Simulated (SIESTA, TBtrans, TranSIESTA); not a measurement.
# Pb(111) with the stacking steps - + + -: electron transport, part 3 of 4

Which level of theory is enough for the transmission of Pb(111) with the stacking steps - + + -? The current runs along the third cell vector; the first and last atoms are layers of the leads.

SIESTA 5.4.2, TranSIESTA 5.4.2 and TBtrans 5.4.2; PBE, numerical atomic orbitals (DZP), PseudoDojo norm-conserving files converted to PSML; other levels are named step by step (the session's first sound run).

So far, transmission at the Fermi level: step 4 (T(E) at 0 V, case PBE, DZP) 1.06; step 6 (T(E) at 0 V, case basis TZP, energy shift 0.002 Ry) 1.04; step 8 (T(E) at 0 V, case basis SZ) 1.10.

## (10) T(E) at 0 V, case periodic cell

This step: PBE, numerical atomic orbitals (DZP), PseudoDojo norm-conserving files converted to PSML; Hamiltonian of the periodic cell between leads' self-energies (TBtrans 5.4.2).

TBT.fdf

```
TS.Voltage 0 eV
TBT.HS DEV.TSHS
%block TBT.k
  14 0 0 0.0
  0 14 0 0.0
  0 0 1 0.0
%endblock TBT.k
%block TBT.Contour.line
  from -1.02 eV to 1.02 eV
  delta 0.04 eV
  method mid-rule
%endblock TBT.Contour.line
TBT.T.Bulk true
TBT.DOS.Gf true
TBT.T.Eig 0
TBT.Elecs.Eta 0.0001 eV
%include DEV.fdf
```

Run with:

```bash
OMP_NUM_THREADS=1 mpirun -n 4 tbtrans TBT.fdf > periodic.tbt0.out
```

The program printed:

```text
[set-up: chosen lines alone; mixer, timer, moment and ruler lines and repeats of a warning are left out throughout]
                           *  WELCOME TO TBtrans  *
reinit: Reading from file TBT.fdf
reinit: System Label: DEV
tbt: Number of transport k-points = 100
tbt: Electronic temperature (reference)             =  300.0000 K
tbt: No applied bias
tbt:           >> Electrodes <<
tbt: >> Left
tbt:   Chemical shift                               =    0.000000 eV
tbt:   Electronic temperature                       =  300.000000 K
[...]
tbt:   Electronic temperature                       =  300.000000 K
tbt:   Electrode self-energy imaginary Eta          =  0.1000E-03 eV
ts:              >> TBtrans contour <<
 Left principal cell is perfect!
 Right principal cell is perfect!
Region (10): [A]-device
  [ 4 -- 13 ]
  [ 1 -- 3 ]
  [ 4 -- 5 ]
  [ 14 -- 16 ]
  [ 12 -- 13 ]
Region (6): [TRI] device region
tbt: [memory] sum of electrode and sparse: 5.883 MB
tbt: Estimated file size of DEV.TBT.nc: 5.669 MB
[...]
Currents (ensure entire Fermi function window):
Left -> Right, V [V] / I [A]:  0.00000     V /  0.00000     A
Left -> Right, V [V] / P [W]:  0.00000     V /  0.00000     W
```

Run time: 48 s. Hardware: 4 MPI ranks of Arm Neoverse N1, shared host; peak memory 0.2 GiB.

One spin. Table of transmission by energy, zero at the Fermi level:

```csv
energy (eV),transmission
-1.000,0.921
-0.880,0.935
-0.760,0.957
-0.640,1.01
-0.520,1.04
-0.440,1.04
-0.400,1.03
-0.280,0.974
-0.200,1.02
-0.160,1.01
-0.040,0.991
0.000,1.05
0.040,1.07
0.160,1.02
0.280,1.02
0.360,1.03
0.400,1.02
0.520,1.04
0.640,0.967
0.760,0.947
0.880,1.08
1.000,1.13
```

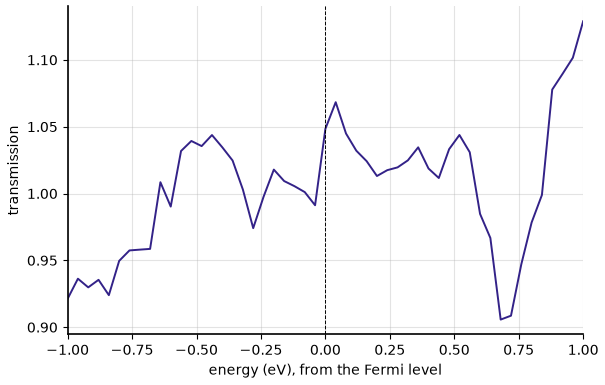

Transmission against energy.

The conductance is 1.03 G0, within 0.5 % of that of the case PBE, DZP. Per area that is a resistance of 0.00137 Ω µm², or 0.233 fΩ m² once the contact resistance of the lead's 1.248 channels (thermal mean) is taken off.

## (11) Self-consistent junction, 0 V, case basis SZP

This step: PBE, numerical atomic orbitals (SZP), PseudoDojo norm-conserving files converted to PSML; open system by non-equilibrium Green functions (TranSIESTA 5.4.2).

Changed here: basis SZP. A smaller basis is cheaper as a rule and a larger one more complete; the conductance shows what that is worth. The electrode was run again at this level first.

DEV.fdf

```
SystemLabel DEV
NumberOfAtoms 16
NumberOfSpecies 1
%block ChemicalSpeciesLabel
  1 82 Pb
%endblock ChemicalSpeciesLabel
LatticeConstant 1.0 Ang
%block LatticeVectors
  3.556747 0.000000 0.000000
  1.778374 3.080233 0.000000
  0.000000 0.000000 46.465150
%endblock LatticeVectors
AtomicCoordinatesFormat Ang
%block AtomicCoordinatesAndAtomicSpecies
  0.000000 0.000000 1.452036 1
  1.778374 1.026744 4.356108 1
  3.556747 2.053489 7.260180 1
  0.000000 0.000000 10.164251 1
  1.778374 1.026744 13.068323 1
  3.556747 2.053489 15.972395 1
  1.778374 1.026744 18.876467 1
  3.556747 2.053489 21.780539 1
  0.000000 0.000000 24.684611 1
  3.556747 2.053489 27.588683 1
  0.000000 0.000000 30.492754 1
  1.778374 1.026744 33.396826 1
  3.556747 2.053489 36.300898 1
  0.000000 0.000000 39.204970 1
  1.778374 1.026744 42.109042 1
  3.556747 2.053489 45.013114 1
%endblock AtomicCoordinatesAndAtomicSpecies
XC.Functional GGA
XC.Authors PBE
PAO.BasisSize SZP
PAO.EnergyShift 0.01 Ry
PAO.SplitNorm 0.15
Mesh.Cutoff 250 Ry
ElectronicTemperature 300 K
Spin non-polarized
MaxSCFIterations 200
SCF.MustConverge true
SCF.DM.Tolerance 0.002
SCF.H.Tolerance 0.03 eV
TS.SCF.DM.Tolerance 0.0001
TS.SCF.H.Tolerance 2.205e-04 Ry
SCF.Mixer.Method Pulay
SCF.Mixer.Weight 0.05
SCF.Mixer.History 10
WriteMullikenPop 1
%block kgrid.MonkhorstPack
  8 0 0 0.0
  0 8 0 0.0
  0 0 2 0.0
%endblock kgrid.MonkhorstPack
%block TS.Elecs
  Left
  Right
%endblock TS.Elecs
%block TS.Elec.Left
  HS ELEC.TSHS
  DM-init bulk
  chemical-potential Left
  semi-inf-direction -A3
  electrode-position 1
  bulk true
  Eta 0.0001 eV
  Out-of-core true
  tbt.Out-of-core false
%endblock TS.Elec.Left
%block TS.Elec.Right
  HS ELEC.TSHS
  DM-init bulk
  chemical-potential Right
  semi-inf-direction +A3
  electrode-position end -1
  bulk true
  Eta 0.0001 eV
  Out-of-core true
  tbt.Out-of-core false
%endblock TS.Elec.Right
%block TS.ChemPots
  Left
  Right
%endblock TS.ChemPots
%block TS.ChemPot.Left
  mu V/2
  contour.eq
    begin
      C-Left
      T-Left
    end
%endblock TS.ChemPot.Left
%block TS.Contour.C-Left
  part circle
  from -40.0 eV + V/2 to -10 kT + V/2
  points 25
  method g-legendre
%endblock TS.Contour.C-Left
%block TS.Contour.T-Left
  part tail
  from prev to inf
  points 10
  method g-fermi
%endblock TS.Contour.T-Left
%block TS.ChemPot.Right
  mu -V/2
  contour.eq
    begin
      C-Right
      T-Right
    end
%endblock TS.ChemPot.Right
%block TS.Contour.C-Right
  part circle
  from -40.0 eV - V/2 to -10 kT - V/2
  points 25
  method g-legendre
%endblock TS.Contour.C-Right
%block TS.Contour.T-Right
  part tail
  from prev to inf
  points 10
  method g-fermi
%endblock TS.Contour.T-Right
TS.Elecs.Neglect.Principal true
TS.Contours.Eq.Pole 2.5 eV
%block TS.Contours.nEq
  neq
%endblock TS.Contours.nEq
%block TS.Contour.nEq.neq
  part line
  from -|V|/2 - 5 kT to |V|/2 + 5 kT
  delta 0.02 eV
  method mid-rule
%endblock TS.Contour.nEq.neq
Diag.ParallelOverK true
SaveElectrostaticPotential true
DM.UseSaveDM true
SolutionMethod transiesta
TS.Voltage 0 eV
TS.SCF.dQ.Converge false
TS.Contours.nEq.Eta 0.005 eV
```

Run with:

```bash
OMP_NUM_THREADS=1 mpirun -n 4 siesta DEV.fdf > szp.scf0.out
```

The program printed:

```text
[...]
initatomlists: Number of atoms, orbitals, and projectors:     16   224   288
siesta: k-grid: Number of k-points = 77
ts: Voltage                                         =    0.0000 Volts
Attempting to read DM, EDM from TSDE file... Failed...
Attempting to read DM from file... Failed...
InitMesh: MESH = 30 x 30 x 450 = 405000
[...]
iscf     Eharris(eV)        E_KS(eV)     FreeEng(eV)     dDmax    Ef(eV) dHmax(eV)
[...]
ts-scf:   11   -33899.444338   -33899.441175   -33899.441175  0.000130 -3.641376  0.004561
[...]
ts-scf:   13   -33899.438934   -33899.439111   -33899.439111  0.000018 -3.641376  0.005195
ts-q:   139.576    41.575     0.426    41.575     0.424  0.661E-03
ts-scf:   14   -33899.437875   -33899.438504   -33899.438504  0.000037 -3.641376  0.001678
[...]
SCF Convergence by DM+H criterion
max |DM_out - DM_in|         :     0.0000370346
max |H_out - H_in|      (eV) :     0.0016782487
     Q(TS) - Q(dev)          :     0.0006611971
SCF cycle converged after 14 iterations
Total charge                  [Q]  :    224.00066
Excess charge                [dQ]  :  6.61197E-04
siesta:         Total =  -30628.909047
siesta:         Fermi =      -3.641376
Job completed
```

Elapsed: 79 s, on 4 MPI ranks; peak memory 0.87 GiB.

The open region is not held to a fixed charge; it ends 6.6e-4 electron over neutrality, which is small.

## (12) Transmission at zero bias, case basis SZP

This step: PBE, numerical atomic orbitals (SZP), PseudoDojo norm-conserving files converted to PSML; open system by non-equilibrium Green functions (TBtrans 5.4.2).

Edit TBT.fdf of step 10 so:

```diff
@@ -1,3 +1,2 @@
 TS.Voltage 0 eV
-TBT.HS DEV.TSHS
 %block TBT.k
```

Run with:

```bash
OMP_NUM_THREADS=1 mpirun -n 4 tbtrans TBT.fdf > szp.tbt0.out
```

The program printed:

```text
[set-up: chosen lines alone; mixer, timer, moment and ruler lines and repeats of a warning are left out throughout]
                           *  WELCOME TO TBtrans  *
reinit: Reading from file TBT.fdf
reinit: System Label: DEV
tbt: Number of transport k-points = 100
tbt: Electronic temperature (reference)             =  300.0000 K
tbt: No applied bias
tbt:           >> Electrodes <<
tbt: >> Left
tbt:   Chemical shift                               =    0.000000 eV
tbt:   Electronic temperature                       =  300.000000 K
[...]
tbt:   Electronic temperature                       =  300.000000 K
tbt:   Electrode self-energy imaginary Eta          =  0.1000E-03 eV
ts:              >> TBtrans contour <<
 Left principal cell is perfect!
 Right principal cell is perfect!
Region (10): [A]-device
  [ 4 -- 13 ]
  [ 1 -- 3 ]
  [ 4 -- 5 ]
  [ 14 -- 16 ]
  [ 12 -- 13 ]
Region (6): [TRI] device region
tbt: [memory] sum of electrode and sparse: 3.602 MB
tbt: Estimated file size of DEV.TBT.nc: 4.424 MB
[...]
Currents (ensure entire Fermi function window):
Left -> Right, V [V] / I [A]:  0.00000     V /  0.00000     A
Left -> Right, V [V] / P [W]:  0.00000     V /  0.00000     W
```

Elapsed: 25 s, on 4 MPI ranks; peak memory 0.2 GiB.

One spin. Transmission against energy, zero at the Fermi level:

```csv
energy (eV),transmission
-1.000,0.929
-0.880,0.932
-0.760,0.952
-0.640,1.02
-0.520,1.04
-0.480,1.04
-0.400,1.03
-0.280,0.978
-0.200,1.02
-0.160,1.00
-0.040,1.000
0.000,1.07
0.040,1.07
0.160,1.02
0.280,1.02
0.320,1.03
0.400,1.02
0.520,1.05
0.640,0.981
0.760,0.955
0.880,1.08
1.000,1.12
```

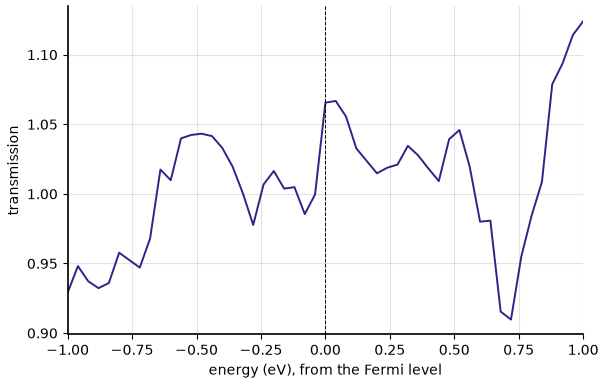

Transmission, plotted against energy.

The conductance is 1.04 G0, within 0.5 % of that of the case PBE, DZP. Per area that is a resistance of 0.00136 Ω µm², or 0.224 fΩ m² once the contact resistance of the lead's 1.248 channels (thermal mean) is taken off.

## (13) The ladder of levels

This step: transmission of one junction over levels of basis, functional and code, with cost (SIESTA post-processed).

The levels are set side by side. They share one geometry, unless a row names other leads, so they differ by the settings that each row names.

Times from shared hosts. Ladder, by row:

```csv
level,program,"T at E_F, sum over listed spins",conductance (G0),r.m.s. of T(E) from the first row,"core-minutes, all zero-bias steps"
"PBE, DZP",TBtrans,1.062,1.038,0,12.8
"basis TZP, energy shift 0.002 Ry",TBtrans,1.038,1.025,0.01491,51.21
basis SZ,TBtrans,1.096,1.065,0.04633,2.68
periodic cell,TBtrans,1.048,1.035,0.006744,9.66
basis SZP,TBtrans,1.066,1.042,0.004249,7.45
```

1e-10 stands for smaller values and for energies where a level's lead has no channel. Transmission against energy, zero at the Fermi level:

```csv
energy (eV),"PBE, DZP","basis TZP, energy shift 0.002 Ry",basis SZ,periodic cell,basis SZP
-1.000,0.926,0.921,0.935,0.921,0.929
-0.800,0.956,0.954,0.995,0.950,0.958
-0.640,1.01,0.969,1.11,1.01,1.02
-0.600,1.00,0.965,1.06,0.990,1.01
-0.520,1.04,1.03,1.07,1.04,1.04
-0.440,1.04,1.03,1.05,1.04,1.04
-0.400,1.03,1.03,1.03,1.03,1.03
-0.200,1.02,1.01,1.02,1.02,1.02
0.000,1.06,1.04,1.10,1.05,1.07
0.040,1.06,1.06,1.09,1.07,1.07
0.200,1.01,1.01,1.02,1.01,1.01
0.400,1.02,1.02,1.01,1.02,1.02
0.520,1.04,1.03,1.03,1.04,1.05
0.600,0.976,0.958,0.983,0.985,0.980
0.800,0.983,0.986,0.928,0.978,0.984
0.960,1.12,1.11,0.981,1.10,1.11
1.000,1.13,1.08,1.04,1.13,1.12
```

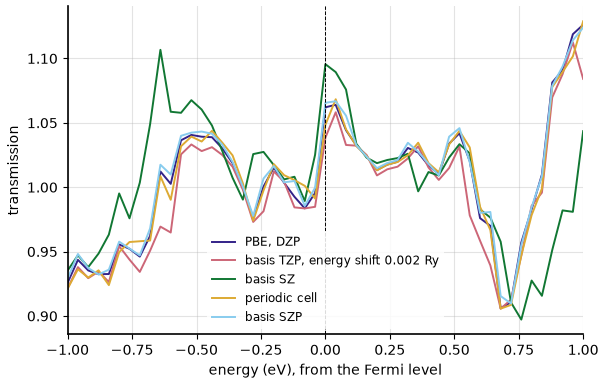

Transmission, plotted against energy.

## (14) The electrode run with other settings

This step: PBE0 asked for; the program keeps three quarters of PBE exchange and adds no exact exchange, numerical atomic orbitals (DZP), PseudoDojo norm-conserving files converted to PSML; periodic bulk run (SIESTA 5.4.2).

System of this step: principal layer of the lead. The cell holds 3 atoms: 3 Pb. Cell: a = 3.557 Å, b = 3.557 Å, c = 8.712 Å, α = 90.0°, β = 90.0°, γ = 60.0°. The structure's axis is c.

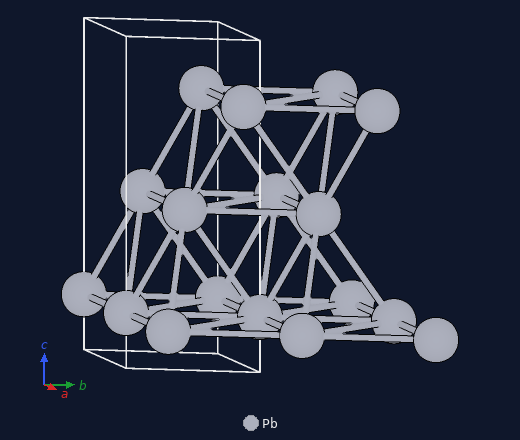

The cell of this step (lead light grey). 2×2×1 cells are drawn. Some periodic images of atoms are drawn too.

ELEC.fdf

```
SystemLabel ELEC
NumberOfAtoms 3
NumberOfSpecies 1
%block ChemicalSpeciesLabel
  1 82 Pb
%endblock ChemicalSpeciesLabel
LatticeConstant 1.0 Ang
%block LatticeVectors
  3.556747 0.000000 0.000000
  1.778374 3.080233 0.000000
  0.000000 0.000000 8.712216
%endblock LatticeVectors
AtomicCoordinatesFormat Ang
%block AtomicCoordinatesAndAtomicSpecies
  0.000000 0.000000 1.452036 1
  1.778374 1.026744 4.356108 1
  3.556747 2.053489 7.260180 1
%endblock AtomicCoordinatesAndAtomicSpecies
XC.Functional GGA
XC.Authors PBE0
PAO.BasisSize DZP
PAO.EnergyShift 0.01 Ry
PAO.SplitNorm 0.15
Mesh.Cutoff 250 Ry
ElectronicTemperature 300 K
Spin non-polarized
MaxSCFIterations 50
SCF.MustConverge true
SCF.DM.Tolerance 0.0001
SCF.H.Tolerance 0.001 eV
SCF.Mixer.Method Pulay
SCF.Mixer.Weight 0.05
SCF.Mixer.History 10
WriteMullikenPop 1
%block kgrid.MonkhorstPack
  8 0 0 0.0
  0 8 0 0.0
  0 0 12 0.0
%endblock kgrid.MonkhorstPack
Diag.ParallelOverK true
TS.HS.Save true
TS.DE.Save true
```

Run with:

```bash
OMP_NUM_THREADS=1 mpirun -n 4 siesta ELEC.fdf > dzp.v0.lead.out
```

The program printed:

```text
[set-up: chosen lines alone; mixer, timer, moment and ruler lines and repeats of a warning are left out throughout]
                           *  WELCOME TO SIESTA  *
reinit: Reading from file ELEC.fdf
reinit: System Label: ELEC
Semicore shell(s) with 10 electrons included in the valence for Pb
%block PAO.Basis                 # Define Basis set
# WARNING: This information might be incomplete!
Pb                    4                    # Species label, number of l-shells
 n=6   0   2                         # n, l, Nzeta
   5.458      3.944
   1.000      1.000
 n=6   1   2                         # n, l, Nzeta
   7.641      5.652
   1.000      1.000
 n=5   2   1                         # n, l, Nzeta
   3.677
   1.000
 n=6   2   1                         # n, l, Nzeta
   7.641
   1.000
%endblock PAO.Basis
siesta: System type = bulk
initatomlists: Number of atoms, orbitals, and projectors:      3    54    54
redata: Spin configuration                          = none
redata: Mesh Cutoff                                 =   250.0000 Ry
redata: Max. number of SCF Iter                     =       50
Total number of electrons:    42.000000
siesta: k-grid: Number of k-points = 424
Attempting to read DM from file... Failed...
InitMesh: MESH = 30 x 30 x 90 = 81000
InitMesh: Mesh cutoff (required, used) =   250.000   262.167 Ry
[...]
iscf     Eharris(eV)        E_KS(eV)     FreeEng(eV)     dDmax    Ef(eV) dHmax(eV)
   scf:    1    -5362.829538    -5361.039251    -5361.041824  0.727584 -0.654980  5.235961
   scf:    2    -5361.783367    -5361.414558    -5361.417128  0.052869 -0.687239  4.801889
   scf:    3    -5364.521473    -5363.265861    -5363.269252  0.470787 -1.019791  0.253114
   scf:    4    -5363.241405    -5363.258543    -5363.261943  0.053651 -1.064768  0.393465
   scf:    5    -5363.278383    -5363.269879    -5363.273286  0.029305 -1.048496  0.053906
   scf:    6    -5363.269936    -5363.269907    -5363.273315  0.000320 -1.048293  0.050195
   scf:    7    -5363.270225    -5363.270097    -5363.273504  0.004317 -1.045896  0.000018
mix: Pulay -- inversion failed, > SVD [rank/size] 3 / 6
   scf:    8    -5363.270097    -5363.270097    -5363.273504  0.000026 -1.045881  0.000268
SCF Convergence by DM+H criterion
max |DM_out - DM_in|         :     0.0000259751
max |H_out - H_in|      (eV) :     0.0002680280
SCF cycle converged after 8 iterations
[...]
siesta: E_KS(eV) =            -5363.2701
[...]
Max    0.000001    constrained
[...]
siesta: Final energy (eV):
siesta:  Band Struct. =    -540.196296
siesta:       Kinetic =    2745.890780
siesta:       Hartree =    1013.095821
siesta:         Edftu =       0.000000
siesta:       Eso     =       0.000000
siesta:    Ext. field =       0.000000
siesta:         Exch. =   -1135.822233
siesta:         Corr. =    -104.153725
siesta:     Bulk bias =       0.000000
siesta:   Exch.-corr. =   -1239.975959
siesta:  Ion-electron =   -4610.307105
siesta:       Ion-ion =   -3271.973634
siesta:       Ekinion =       0.000000
siesta: D3 dispersion =       0.000000
siesta:         Total =   -5363.270097
siesta:         Fermi =      -1.045881
[...]
WARNING: BASIS_ENTHALPY and BASIS_HARRIS_ENTHALPY files are deprecated. They will be removed in future releases.
[...]
Mulliken Atomic Populations:
Atom #   charge [q] valence [e]  Species
     1    -0.000000   14.000000  Pb
     2     0.000000   14.000000  Pb
     3     0.000000   14.000000  Pb
--------------------
 Total    -0.000000
[...]
Job completed
Job completed
```

The job ended after 9.8 s (4 MPI ranks; peak memory 0.66 GiB).

The run finished. A setting was moved off its sound value on purpose, so it serves as a test and not as the result.

The fault put into the input: a hybrid functional that the program lacks (xc = "PBE0").

The program accepts the name PBE0 as a GGA: it keeps three quarters of PBE's exchange and adds no exact exchange, so the exchange is simply too weak. A semilocal functional has to be chosen.

(Part 3 of 4 ends here.)

[Logs are printed without paths, hosts, clocks, repeated set-up lines and the standing remarks that a program may print on its own settings, such as how far it seeks lower states.]

[Hosts, paths, dates, database ids (printed as entryN), source tags and the programs' standing remarks are cut or masked in the printed files.]

[The hand estimate by Mott's formula is printed only where it lies within 25 % of the full integral.]
